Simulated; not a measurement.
ClFGaH (SMILES [F][GaH][Cl])

```json
{"atom": "F", "x (Å)": "-1.6868", "y (Å)": "0.0404", "z (Å)": "0.2663"}
{"atom": "Ga", "x (Å)": "0.0242", "y (Å)": "0.1336", "z (Å)": "-0.0590"}
{"atom": "Cl", "x (Å)": "1.0662", "y (Å)": "-1.6589", "z (Å)": "0.3917"}
{"atom": "H", "x (Å)": "0.6520", "y (Å)": "1.4246", "z (Å)": "-0.6194"}
```

Geometry: PBE0-D4/def2-TZVP.

Level of theory: isolated molecule in a Gaussian basis; Hartree-Fock.

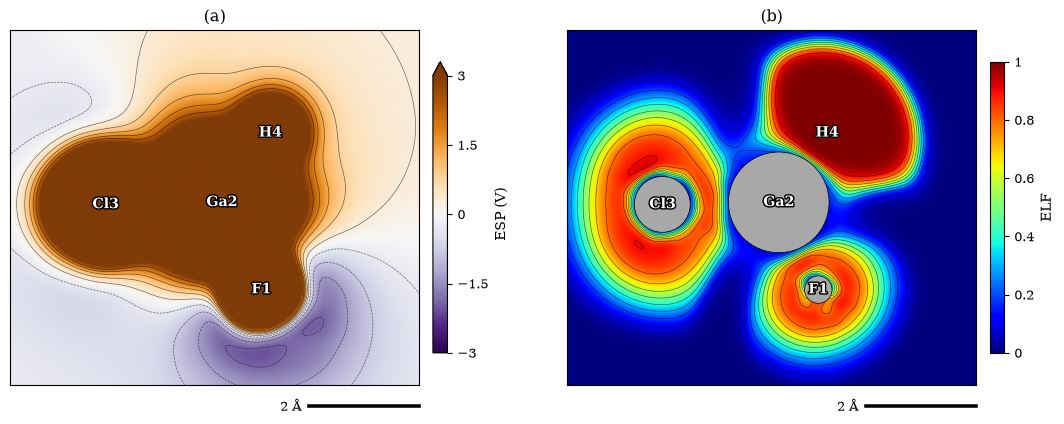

Figure 1. (a) molecular electrostatic potential; (b) electron localisation function on the molecular plane. Grey discs cover the atomic cores in the ELF map.

Question: Read the bonding off the picture.

Answer: The section cuts through F, Ga, Cl and H sites.
Ga–F (1.74 Å): the ELF peaks at about 0.85 in the valence shell of F, 0.5 Å from its nucleus, and is about 0.10 at the midpoint.
Ga–Cl (2.12 Å): the ELF peaks at about 0.85 in the valence shell of Cl, 0.8 Å from its nucleus, and is about 0.55 at the midpoint.
Ga–H (1.54 Å): the ELF climbs to about 1 towards the hydrogen.
The ELF also peaks beside F1 and Cl3, away from the bonds: lone-pair regions.
In this plane, outside the dense part of the molecule, the potential is most negative (−2.1 V) near F1.

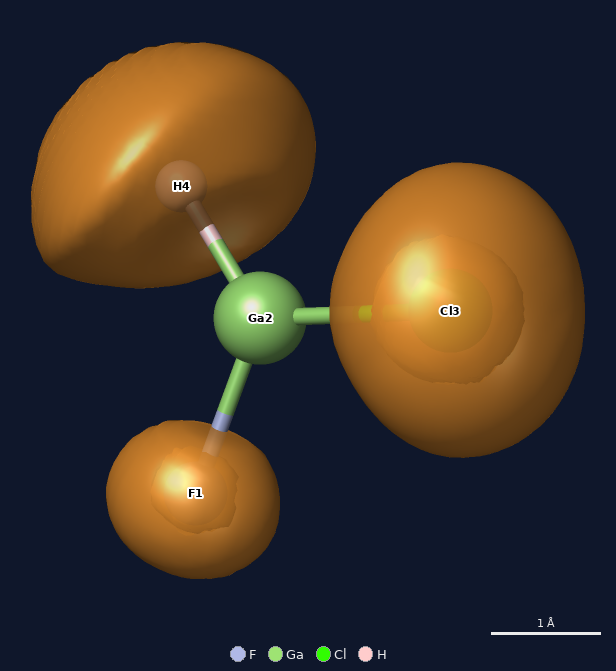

Figure 2. Isosurface of the electron localisation function at 0.75 (orange), seen at a tilt. Core shells and regions of very low density are left out.

Question: Identify the bonds, lone pairs and shells in this picture.

Answer: The surface consists of one region around a hydrogen nucleus, one region wrapped around Cl (its valence shell) and one region wrapped around F (its valence shell).

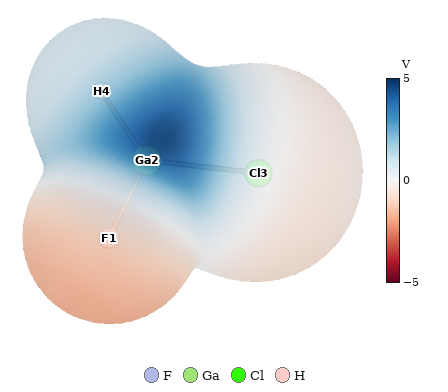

Figure 3. The molecular electrostatic potential painted on the density surface at 0.002 e/bohr³, seen at a tilt; red is negative and blue positive.

Question: Which sites attract a positive test charge, and which a negative one?

Answer: A positive charge is drawn to the negative regions and a negative charge to the positive ones. The most negative region (about −1.7 V, or −39 kcal/mol for a unit charge) lies over F1, the most positive (about +4.6 V, or +106 kcal/mol for a unit charge) over Ga2.

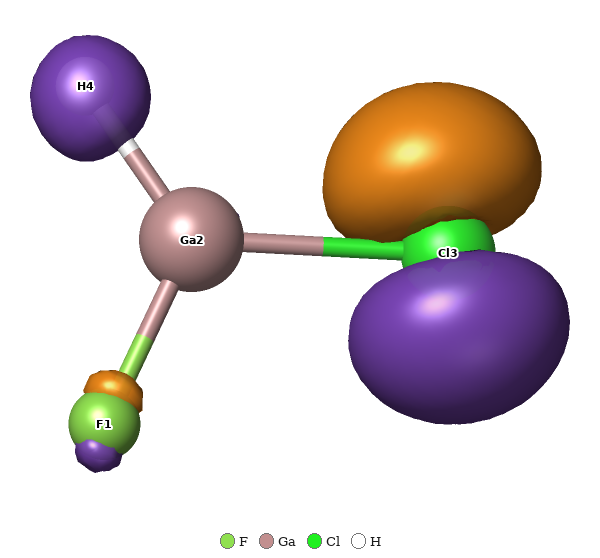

Figure 4. The HOMO at ±0.2 Å⁻³ᐟ² (orange and purple are the two phases), seen at a tilt.

Question: Describe this orbital and give its energy.

Answer: By Hirshfeld shares it lies mainly on Cl3 (about 80 %), Ga2 (about 10 %) and H4 (about 10 %); it is symmetric in the molecular plane (an in-plane orbital: σ, lone-pair or in-plane π type); largely a lone pair of Cl3. Its energy is −12.78 eV.

Cost: the run behind this (4 atoms in its input) took 0.41 s of wall time on one thread of AMD EPYC 7R43 (Zen 3). Command: `dft run molecule.yaml --threads 1 --pin off --max-ram 2610MiB --events-out events.jsonl --progress --plain --runs-dir runs`. The host was shared, so the time is rough. The program was a development build.
